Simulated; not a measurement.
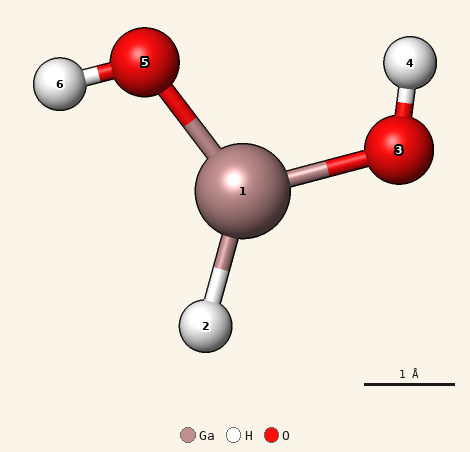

Fig. 1: The structure as given in the input (ball-and-stick view, seen at a tilt; atoms are numbered from 1 in the order of the input). Sticks mark near contacts.

## GaH3O2: molecular dynamics (part 1 of 2)

GaH3O2, computed with RKS BLYP-D4/def2-SVP.

It belongs to a series of runs on one base structure; here: dynamics from the start. Figures and captions count atoms from 1; the log counts them from 0 in places.

Input file
```yaml
crystal:
  periodic: [false, false, false]
  atoms:
    - { symbol: Ga, position_ang: [0.037594, -0.171744, 0.155626] }
    - { symbol: H, position_ang: [-0.122864, 0.212835, 1.66138] }
    - { symbol: O, position_ang: [1.683592, -0.300636, -0.570228] }
    - { symbol: H, position_ang: [1.64413, -0.538612, -1.517789] }
    - { symbol: O, position_ang: [-1.279288, -0.531311, -1.037326] }
    - { symbol: H, position_ang: [-2.172964, -0.469131, -0.648063] }
basis:
  gaussian: { orbitals: def2-SVP }
hamiltonian:
  xc: blyp
  dispersion: d4
md:
  timestep: 0.5
  n_steps: 150
  ensemble: nve
  temperature: 400.0
  initial_velocities: maxwell_boltzmann
  seed: 517721
```

Hardware: 1 thread of Arm Neoverse V2, 24 GiB of memory available, shared host.

Launch command:
```bash
dft run input.yaml --threads 1 --pin off --max-ram 2048MiB --backend cpu --events-out ev --progress --plain --runs-dir out
```

What the program printed
```
Engine: dft, aarch64-unknown-linux-gnu
Functional definition: BLYP
  parameter beta = 0.0042
  parameter a = 0.04918
  parameter b = 0.132
  parameter c = 0.2533
  parameter d = 0.349
  exchange = b88_x(beta = beta)
  correlation = lyp_c(a = a, b = b, c = c, d = d)
815 factors; their error is unknown
mean field evaluation 1: about -56499.6163 eV, gradient 9.0e1 eV
mean field evaluation 2: about -56399.7610 eV, gradient 2.2e2 eV
mean field evaluation 4: about -56512.7705 eV, gradient 1.9e1 eV
mean field evaluation 8: about -56513.4344 eV, gradient 1.1e-1 eV
mean field evaluation 16: about -56513.4026 eV, gradient 1.7e-5 eV
mean field -56513.40262464 eV, -2076.8292402954 hartree, gradient 1.7e-5 eV, S^2 0.000000; 0 other end points of the search recorded, 0 dependent functions left out
the calculation of the forces begins
reference -56513.40291577 eV, -2076.8292509944 hartree; 25, 25 occupied and 50, 50 virtual orbitals, 815 factors
md step     0: t =     0.00 fs  T =   400.0 K  F+E_penalty+E_count = -56513.57979474 eV  E_kin = 0.206816 eV  conserved = -56513.37297875 eV  (26 SCF iters)
these checks for a lower state are left out or cut short: starts, cluster_reference, orbital_swaps, neighbouring_geometries, increment
815 factors; their error is unknown
mean field -56513.40161903 eV, -2076.8292033400 hartree, gradient 7.5e-5 eV, S^2 0.000000; 0 other end points of the search recorded, 0 dependent functions left out
the calculation of the forces begins
reference -56513.40191071 eV, -2076.8292140590 hartree; 25, 25 occupied and 50, 50 virtual orbitals, 815 factors
md step     1: t =     0.50 fs  T =   397.6 K  F+E_penalty+E_count = -56513.57857296 eV  E_kin = 0.205600 eV  conserved = -56513.37297320 eV  (25 SCF iters, 3 dispersion substeps)
[... from here on the SCF iterations and repeated set-up lines of each step are left out, up to the last step ...]
md step     2: t =     1.00 fs  T =   390.6 K  F+E_penalty+E_count = -56513.57485132 eV  E_kin = 0.201933 eV  conserved = -56513.37291856 eV  (26 SCF iters, 3 dispersion substeps)
md step     3: t =     1.50 fs  T =   380.5 K  F+E_penalty+E_count = -56513.56956103 eV  E_kin = 0.196720 eV  conserved = -56513.37284081 eV  (26 SCF iters, 3 dispersion substeps)
md step     4: t =     2.00 fs  T =   369.8 K  F+E_penalty+E_count = -56513.56398324 eV  E_kin = 0.191211 eV  conserved = -56513.37277189 eV  (26 SCF iters, 3 dispersion substeps)
md step     5: t =     2.50 fs  T =   360.7 K  F+E_penalty+E_count = -56513.55924396 eV  E_kin = 0.186507 eV  conserved = -56513.37273733 eV  (26 SCF iters, 3 dispersion substeps)
md step     6: t =     3.00 fs  T =   354.2 K  F+E_penalty+E_count = -56513.55590627 eV  E_kin = 0.183158 eV  conserved = -56513.37274844 eV  (26 SCF iters, 3 dispersion substeps)
md step     7: t =     3.50 fs  T =   350.0 K  F+E_penalty+E_count = -56513.55378890 eV  E_kin = 0.180989 eV  conserved = -56513.37279946 eV  (26 SCF iters, 3 dispersion substeps)
md step     8: t =     4.00 fs  T =   346.6 K  F+E_penalty+E_count = -56513.55206012 eV  E_kin = 0.179191 eV  conserved = -56513.37286914 eV  (25 SCF iters, 3 dispersion substeps)
md step     9: t =     4.50 fs  T =   341.7 K  F+E_penalty+E_count = -56513.54957883 eV  E_kin = 0.176652 eV  conserved = -56513.37292722 eV  (26 SCF iters, 3 dispersion substeps)
md step    10: t =     5.00 fs  T =   333.5 K  F+E_penalty+E_count = -56513.54537730 eV  E_kin = 0.172432 eV  conserved = -56513.37294519 eV  (26 SCF iters, 3 dispersion substeps)
md step    11: t =     5.50 fs  T =   321.4 K  F+E_penalty+E_count = -56513.53910976 eV  E_kin = 0.166200 eV  conserved = -56513.37290949 eV  (26 SCF iters, 3 dispersion substeps)
md step    12: t =     6.00 fs  T =   306.4 K  F+E_penalty+E_count = -56513.53126248 eV  E_kin = 0.158431 eV  conserved = -56513.37283153 eV  (25 SCF iters, 3 dispersion substeps)
md step    13: t =     6.50 fs  T =   290.6 K  F+E_penalty+E_count = -56513.52298062 eV  E_kin = 0.150235 eV  conserved = -56513.37274549 eV  (26 SCF iters, 3 dispersion substeps)
md step    14: t =     7.00 fs  T =   276.3 K  F+E_penalty+E_count = -56513.51554602 eV  E_kin = 0.142853 eV  conserved = -56513.37269267 eV  (26 SCF iters, 3 dispersion substeps)
md step    15: t =     7.50 fs  T =   265.1 K  F+E_penalty+E_count = -56513.50975074 eV  E_kin = 0.137053 eV  conserved = -56513.37269819 eV  (26 SCF iters, 3 dispersion substeps)
md step    16: t =     8.00 fs  T =   256.8 K  F+E_penalty+E_count = -56513.50551609 eV  E_kin = 0.132760 eV  conserved = -56513.37275588 eV  (26 SCF iters, 3 dispersion substeps)
md step    17: t =     8.50 fs  T =   249.8 K  F+E_penalty+E_count = -56513.50198236 eV  E_kin = 0.129150 eV  conserved = -56513.37283233 eV  (25 SCF iters, 3 dispersion substeps)
md step    18: t =     9.00 fs  T =   242.0 K  F+E_penalty+E_count = -56513.49801019 eV  E_kin = 0.125123 eV  conserved = -56513.37288695 eV  (26 SCF iters, 3 dispersion substeps)
md step    19: t =     9.50 fs  T =   231.9 K  F+E_penalty+E_count = -56513.49279494 eV  E_kin = 0.119901 eV  conserved = -56513.37289369 eV  (26 SCF iters, 3 dispersion substeps)
md step    20: t =    10.00 fs  T =   219.4 K  F+E_penalty+E_count = -56513.48626691 eV  E_kin = 0.113415 eV  conserved = -56513.37285163 eV  (27 SCF iters, 3 dispersion substeps)
md step    21: t =    10.50 fs  T =   205.7 K  F+E_penalty+E_count = -56513.47911279 eV  E_kin = 0.106332 eV  conserved = -56513.37278077 eV  (26 SCF iters, 3 dispersion substeps)
md step    22: t =    11.00 fs  T =   192.9 K  F+E_penalty+E_count = -56513.47246631 eV  E_kin = 0.099755 eV  conserved = -56513.37271089 eV  (26 SCF iters, 3 dispersion substeps)
md step    23: t =    11.50 fs  T =   183.3 K  F+E_penalty+E_count = -56513.46744187 eV  E_kin = 0.094773 eV  conserved = -56513.37266909 eV  (26 SCF iters, 3 dispersion substeps)
md step    24: t =    12.00 fs  T =   178.0 K  F+E_penalty+E_count = -56513.46470627 eV  E_kin = 0.092036 eV  conserved = -56513.37267060 eV  (24 SCF iters, 3 dispersion substeps)
md step    25: t =    12.50 fs  T =   177.0 K  F+E_penalty+E_count = -56513.46423465 eV  E_kin = 0.091520 eV  conserved = -56513.37271485 eV  (26 SCF iters, 3 dispersion substeps)
md step    26: t =    13.00 fs  T =   179.0 K  F+E_penalty+E_count = -56513.46532111 eV  E_kin = 0.092536 eV  conserved = -56513.37278534 eV  (26 SCF iters, 3 dispersion substeps)
md step    27: t =    13.50 fs  T =   181.8 K  F+E_penalty+E_count = -56513.46684248 eV  E_kin = 0.093988 eV  conserved = -56513.37285442 eV  (26 SCF iters, 3 dispersion substeps)
md step    28: t =    14.00 fs  T =   183.4 K  F+E_penalty+E_count = -56513.46769671 eV  E_kin = 0.094804 eV  conserved = -56513.37289261 eV  (26 SCF iters, 3 dispersion substeps)
md step    29: t =    14.50 fs  T =   182.5 K  F+E_penalty+E_count = -56513.46726325 eV  E_kin = 0.094382 eV  conserved = -56513.37288145 eV  (26 SCF iters, 3 dispersion substeps)
md step    30: t =    15.00 fs  T =   179.6 K  F+E_penalty+E_count = -56513.46568594 eV  E_kin = 0.092861 eV  conserved = -56513.37282466 eV  (26 SCF iters, 3 dispersion substeps)
md step    31: t =    15.50 fs  T =   176.1 K  F+E_penalty+E_count = -56513.46380949 eV  E_kin = 0.091059 eV  conserved = -56513.37275059 eV  (26 SCF iters, 3 dispersion substeps)
md step    32: t =    16.00 fs  T =   174.2 K  F+E_penalty+E_count = -56513.46274375 eV  E_kin = 0.090044 eV  conserved = -56513.37269978 eV  (26 SCF iters, 3 dispersion substeps)
md step    33: t =    16.50 fs  T =   175.1 K  F+E_penalty+E_count = -56513.46324758 eV  E_kin = 0.090545 eV  conserved = -56513.37270281 eV  (26 SCF iters, 3 dispersion substeps)
md step    34: t =    17.00 fs  T =   178.9 K  F+E_penalty+E_count = -56513.46526986 eV  E_kin = 0.092509 eV  conserved = -56513.37276089 eV  (26 SCF iters, 3 dispersion substeps)
md step    35: t =    17.50 fs  T =   183.9 K  F+E_penalty+E_count = -56513.46792958 eV  E_kin = 0.095084 eV  conserved = -56513.37284547 eV  (26 SCF iters, 3 dispersion substeps)
md step    36: t =    18.00 fs  T =   187.7 K  F+E_penalty+E_count = -56513.46995050 eV  E_kin = 0.097036 eV  conserved = -56513.37291456 eV  (26 SCF iters, 3 dispersion substeps)
md step    37: t =    18.50 fs  T =   188.3 K  F+E_penalty+E_count = -56513.47029626 eV  E_kin = 0.097359 eV  conserved = -56513.37293683 eV  (26 SCF iters, 3 dispersion substeps)
md step    38: t =    19.00 fs  T =   185.2 K  F+E_penalty+E_count = -56513.46865302 eV  E_kin = 0.095748 eV  conserved = -56513.37290523 eV  (26 SCF iters, 3 dispersion substeps)
md step    39: t =    19.50 fs  T =   179.3 K  F+E_penalty+E_count = -56513.46554114 eV  E_kin = 0.092704 eV  conserved = -56513.37283685 eV  (26 SCF iters, 3 dispersion substeps)
md step    40: t =    20.00 fs  T =   172.7 K  F+E_penalty+E_count = -56513.46205318 eV  E_kin = 0.089291 eV  conserved = -56513.37276197 eV  (26 SCF iters, 3 dispersion substeps)
md step    41: t =    20.50 fs  T =   167.6 K  F+E_penalty+E_count = -56513.45937964 eV  E_kin = 0.086669 eV  conserved = -56513.37271093 eV  (27 SCF iters, 3 dispersion substeps)
md step    42: t =    21.00 fs  T =   165.6 K  F+E_penalty+E_count = -56513.45833049 eV  E_kin = 0.085627 eV  conserved = -56513.37270331 eV  (26 SCF iters, 3 dispersion substeps)
md step    43: t =    21.50 fs  T =   166.9 K  F+E_penalty+E_count = -56513.45902345 eV  E_kin = 0.086281 eV  conserved = -56513.37274232 eV  (26 SCF iters, 3 dispersion substeps)
md step    44: t =    22.00 fs  T =   170.2 K  F+E_penalty+E_count = -56513.46083473 eV  E_kin = 0.088021 eV  conserved = -56513.37281344 eV  (26 SCF iters, 3 dispersion substeps)
md step    45: t =    22.50 fs  T =   173.6 K  F+E_penalty+E_count = -56513.46263117 eV  E_kin = 0.089743 eV  conserved = -56513.37288862 eV  (26 SCF iters, 3 dispersion substeps)
md step    46: t =    23.00 fs  T =   174.6 K  F+E_penalty+E_count = -56513.46321765 eV  E_kin = 0.090283 eV  conserved = -56513.37293506 eV  (26 SCF iters, 3 dispersion substeps)
md step    47: t =    23.50 fs  T =   172.0 K  F+E_penalty+E_count = -56513.46185172 eV  E_kin = 0.088923 eV  conserved = -56513.37292905 eV  (26 SCF iters, 3 dispersion substeps)
md step    48: t =    24.00 fs  T =   165.8 K  F+E_penalty+E_count = -56513.45860899 eV  E_kin = 0.085740 eV  conserved = -56513.37286941 eV  (25 SCF iters, 3 dispersion substeps)
md step    49: t =    24.50 fs  T =   157.8 K  F+E_penalty+E_count = -56513.45439334 eV  E_kin = 0.081611 eV  conserved = -56513.37278277 eV  (26 SCF iters, 3 dispersion substeps)
md step    50: t =    25.00 fs  T =   150.5 K  F+E_penalty+E_count = -56513.45052144 eV  E_kin = 0.077808 eV  conserved = -56513.37271335 eV  (26 SCF iters, 3 dispersion substeps)
md step    51: t =    25.50 fs  T =   145.7 K  F+E_penalty+E_count = -56513.44804842 eV  E_kin = 0.075350 eV  conserved = -56513.37269841 eV  (26 SCF iters, 3 dispersion substeps)
md step    52: t =    26.00 fs  T =   144.0 K  F+E_penalty+E_count = -56513.44720171 eV  E_kin = 0.074456 eV  conserved = -56513.37274547 eV  (26 SCF iters, 3 dispersion substeps)
md step    53: t =    26.50 fs  T =   144.0 K  F+E_penalty+E_count = -56513.44726642 eV  E_kin = 0.074439 eV  conserved = -56513.37282727 eV  (26 SCF iters, 3 dispersion substeps)
md step    54: t =    27.00 fs  T =   143.3 K  F+E_penalty+E_count = -56513.44699620 eV  E_kin = 0.074097 eV  conserved = -56513.37289873 eV  (26 SCF iters, 3 dispersion substeps)
md step    55: t =    27.50 fs  T =   140.0 K  F+E_penalty+E_count = -56513.44529642 eV  E_kin = 0.072373 eV  conserved = -56513.37292363 eV  (27 SCF iters, 3 dispersion substeps)
md step    56: t =    28.00 fs  T =   133.2 K  F+E_penalty+E_count = -56513.44178420 eV  E_kin = 0.068893 eV  conserved = -56513.37289166 eV  (27 SCF iters, 3 dispersion substeps)
md step    57: t =    28.50 fs  T =   124.0 K  F+E_penalty+E_count = -56513.43695528 eV  E_kin = 0.064136 eV  conserved = -56513.37281968 eV  (26 SCF iters, 3 dispersion substeps)
md step    58: t =    29.00 fs  T =   114.5 K  F+E_penalty+E_count = -56513.43193148 eV  E_kin = 0.059192 eV  conserved = -56513.37273990 eV  (27 SCF iters, 3 dispersion substeps)
md step    59: t =    29.50 fs  T =   106.9 K  F+E_penalty+E_count = -56513.42796048 eV  E_kin = 0.055275 eV  conserved = -56513.37268517 eV  (26 SCF iters, 3 dispersion substeps)
md step    60: t =    30.00 fs  T =   102.9 K  F+E_penalty+E_count = -56513.42590059 eV  E_kin = 0.053224 eV  conserved = -56513.37267694 eV  (26 SCF iters, 3 dispersion substeps)
md step    61: t =    30.50 fs  T =   102.8 K  F+E_penalty+E_count = -56513.42588430 eV  E_kin = 0.053167 eV  conserved = -56513.37271771 eV  (26 SCF iters, 3 dispersion substeps)
md step    62: t =    31.00 fs  T =   105.4 K  F+E_penalty+E_count = -56513.42727353 eV  E_kin = 0.054482 eV  conserved = -56513.37279145 eV  (27 SCF iters, 3 dispersion substeps)
md step    63: t =    31.50 fs  T =   108.4 K  F+E_penalty+E_count = -56513.42891857 eV  E_kin = 0.056051 eV  conserved = -56513.37286728 eV  (26 SCF iters, 3 dispersion substeps)
md step    64: t =    32.00 fs  T =   109.7 K  F+E_penalty+E_count = -56513.42964550 eV  E_kin = 0.056735 eV  conserved = -56513.37291035 eV  (26 SCF iters, 3 dispersion substeps)
md step    65: t =    32.50 fs  T =   108.1 K  F+E_penalty+E_count = -56513.42879687 eV  E_kin = 0.055899 eV  conserved = -56513.37289762 eV  (26 SCF iters, 3 dispersion substeps)
md step    66: t =    33.00 fs  T =   104.0 K  F+E_penalty+E_count = -56513.42658322 eV  E_kin = 0.053752 eV  conserved = -56513.37283140 eV  (26 SCF iters, 3 dispersion substeps)
md step    67: t =    33.50 fs  T =    99.2 K  F+E_penalty+E_count = -56513.42403418 eV  E_kin = 0.051291 eV  conserved = -56513.37274348 eV  (26 SCF iters, 3 dispersion substeps)
md step    68: t =    34.00 fs  T =    96.4 K  F+E_penalty+E_count = -56513.42250292 eV  E_kin = 0.049822 eV  conserved = -56513.37268119 eV  (26 SCF iters, 3 dispersion substeps)
md step    69: t =    34.50 fs  T =    97.2 K  F+E_penalty+E_count = -56513.42294476 eV  E_kin = 0.050265 eV  conserved = -56513.37267986 eV  (26 SCF iters, 3 dispersion substeps)
md step    70: t =    35.00 fs  T =   101.8 K  F+E_penalty+E_count = -56513.42537971 eV  E_kin = 0.052639 eV  conserved = -56513.37274112 eV  (26 SCF iters, 3 dispersion substeps)
md step    71: t =    35.50 fs  T =   108.4 K  F+E_penalty+E_count = -56513.42887131 eV  E_kin = 0.056040 eV  conserved = -56513.37283137 eV  (26 SCF iters, 3 dispersion substeps)
md step    72: t =    36.00 fs  T =   114.4 K  F+E_penalty+E_count = -56513.43203721 eV  E_kin = 0.059134 eV  conserved = -56513.37290324 eV  (26 SCF iters, 3 dispersion substeps)
md step    73: t =    36.50 fs  T =   117.7 K  F+E_penalty+E_count = -56513.43377386 eV  E_kin = 0.060851 eV  conserved = -56513.37292273 eV  (26 SCF iters, 3 dispersion substeps)
md step    74: t =    37.00 fs  T =   117.8 K  F+E_penalty+E_count = -56513.43378476 eV  E_kin = 0.060900 eV  conserved = -56513.37288459 eV  (26 SCF iters, 3 dispersion substeps)
md step    75: t =    37.50 fs  T =   115.8 K  F+E_penalty+E_count = -56513.43267201 eV  E_kin = 0.059862 eV  conserved = -56513.37280982 eV  (25 SCF iters, 3 dispersion substeps)
md step    76: t =    38.00 fs  T =   113.9 K  F+E_penalty+E_count = -56513.43161540 eV  E_kin = 0.058883 eV  conserved = -56513.37273254 eV  (26 SCF iters, 3 dispersion substeps)
md step    77: t =    38.50 fs  T =   114.4 K  F+E_penalty+E_count = -56513.43183960 eV  E_kin = 0.059155 eV  conserved = -56513.37268456 eV  (26 SCF iters, 3 dispersion substeps)
md step    78: t =    39.00 fs  T =   118.8 K  F+E_penalty+E_count = -56513.43410910 eV  E_kin = 0.061425 eV  conserved = -56513.37268435 eV  (26 SCF iters, 3 dispersion substeps)
md step    79: t =    39.50 fs  T =   127.1 K  F+E_penalty+E_count = -56513.43843092 eV  E_kin = 0.065699 eV  conserved = -56513.37273176 eV  (26 SCF iters, 3 dispersion substeps)
md step    80: t =    40.00 fs  T =   137.8 K  F+E_penalty+E_count = -56513.44405352 eV  E_kin = 0.071245 eV  conserved = -56513.37280841 eV  (26 SCF iters, 3 dispersion substeps)
md step    81: t =    40.50 fs  T =   148.7 K  F+E_penalty+E_count = -56513.44975767 eV  E_kin = 0.076874 eV  conserved = -56513.37288330 eV  (26 SCF iters, 3 dispersion substeps)
md step    82: t =    41.00 fs  T =   157.5 K  F+E_penalty+E_count = -56513.45434484 eV  E_kin = 0.081421 eV  conserved = -56513.37292396 eV  (26 SCF iters, 3 dispersion substeps)
md step    83: t =    41.50 fs  T =   162.9 K  F+E_penalty+E_count = -56513.45714456 eV  E_kin = 0.084234 eV  conserved = -56513.37291060 eV  (27 SCF iters, 3 dispersion substeps)
md step    84: t =    42.00 fs  T =   165.3 K  F+E_penalty+E_count = -56513.45831627 eV  E_kin = 0.085467 eV  conserved = -56513.37284912 eV  (26 SCF iters, 3 dispersion substeps)
md step    85: t =    42.50 fs  T =   166.3 K  F+E_penalty+E_count = -56513.45876177 eV  E_kin = 0.085991 eV  conserved = -56513.37277107 eV  (26 SCF iters, 3 dispersion substeps)
md step    86: t =    43.00 fs  T =   168.1 K  F+E_penalty+E_count = -56513.45964236 eV  E_kin = 0.086923 eV  conserved = -56513.37271967 eV  (26 SCF iters, 3 dispersion substeps)
md step    87: t =    43.50 fs  T =   172.1 K  F+E_penalty+E_count = -56513.46172667 eV  E_kin = 0.089002 eV  conserved = -56513.37272486 eV  (26 SCF iters, 3 dispersion substeps)
md step    88: t =    44.00 fs  T =   178.2 K  F+E_penalty+E_count = -56513.46494121 eV  E_kin = 0.092156 eV  conserved = -56513.37278471 eV  (25 SCF iters, 3 dispersion substeps)
md step    89: t =    44.50 fs  T =   184.8 K  F+E_penalty+E_count = -56513.46839935 eV  E_kin = 0.095533 eV  conserved = -56513.37286685 eV  (26 SCF iters, 3 dispersion substeps)
md step    90: t =    45.00 fs  T =   189.5 K  F+E_penalty+E_count = -56513.47088772 eV  E_kin = 0.097959 eV  conserved = -56513.37292844 eV  (27 SCF iters, 3 dispersion substeps)
md step    91: t =    45.50 fs  T =   190.6 K  F+E_penalty+E_count = -56513.47151223 eV  E_kin = 0.098572 eV  conserved = -56513.37294060 eV  (27 SCF iters, 3 dispersion substeps)
md step    92: t =    46.00 fs  T =   188.1 K  F+E_penalty+E_count = -56513.47014285 eV  E_kin = 0.097243 eV  conserved = -56513.37290012 eV  (27 SCF iters, 3 dispersion substeps)
md step    93: t =    46.50 fs  T =   183.0 K  F+E_penalty+E_count = -56513.46746369 eV  E_kin = 0.094636 eV  conserved = -56513.37282723 eV  (27 SCF iters, 3 dispersion substeps)
md step    94: t =    47.00 fs  T =   177.8 K  F+E_penalty+E_count = -56513.46465994 eV  E_kin = 0.091907 eV  conserved = -56513.37275327 eV  (25 SCF iters, 3 dispersion substeps)
md step    95: t =    47.50 fs  T =   174.5 K  F+E_penalty+E_count = -56513.46292600 eV  E_kin = 0.090219 eV  conserved = -56513.37270720 eV  (27 SCF iters, 3 dispersion substeps)
md step    96: t =    48.00 fs  T =   174.6 K  F+E_penalty+E_count = -56513.46300565 eV  E_kin = 0.090300 eV  conserved = -56513.37270578 eV  (27 SCF iters, 3 dispersion substeps)
md step    97: t =    48.50 fs  T =   178.3 K  F+E_penalty+E_count = -56513.46492341 eV  E_kin = 0.092174 eV  conserved = -56513.37274919 eV  (26 SCF iters, 3 dispersion substeps)
md step    98: t =    49.00 fs  T =   184.1 K  F+E_penalty+E_count = -56513.46798426 eV  E_kin = 0.095164 eV  conserved = -56513.37282063 eV  (27 SCF iters, 3 dispersion substeps)
md step    99: t =    49.50 fs  T =   189.8 K  F+E_penalty+E_count = -56513.47104220 eV  E_kin = 0.098151 eV  conserved = -56513.37289142 eV  (27 SCF iters, 3 dispersion substeps)
md step   100: t =    50.00 fs  T =   193.5 K  F+E_penalty+E_count = -56513.47295655 eV  E_kin = 0.100026 eV  conserved = -56513.37293062 eV  (26 SCF iters, 3 dispersion substeps)
md step   101: t =    50.50 fs  T =   193.7 K  F+E_penalty+E_count = -56513.47308030 eV  E_kin = 0.100163 eV  conserved = -56513.37291754 eV  (26 SCF iters, 3 dispersion substeps)
md step   102: t =    51.00 fs  T =   190.9 K  F+E_penalty+E_count = -56513.47157700 eV  E_kin = 0.098723 eV  conserved = -56513.37285442 eV  (26 SCF iters, 3 dispersion substeps)
md step   103: t =    51.50 fs  T =   186.9 K  F+E_penalty+E_count = -56513.46938416 eV  E_kin = 0.096615 eV  conserved = -56513.37276896 eV  (26 SCF iters, 3 dispersion substeps)
md step   104: t =    52.00 fs  T =   183.9 K  F+E_penalty+E_count = -56513.46778611 eV  E_kin = 0.095083 eV  conserved = -56513.37270308 eV  (27 SCF iters, 3 dispersion substeps)
md step   105: t =    52.50 fs  T =   183.9 K  F+E_penalty+E_count = -56513.46777546 eV  E_kin = 0.095085 eV  conserved = -56513.37269038 eV  (26 SCF iters, 3 dispersion substeps)
md step   106: t =    53.00 fs  T =   187.2 K  F+E_penalty+E_count = -56513.46954391 eV  E_kin = 0.096808 eV  conserved = -56513.37273620 eV  (26 SCF iters, 3 dispersion substeps)
```

The BLYP-D4/def2-SVP dynamics run behind this (6 atoms in its input) took 3.7 min (wall time) on one thread of Arm Neoverse V2. The machine was shared, and the program was a development build.
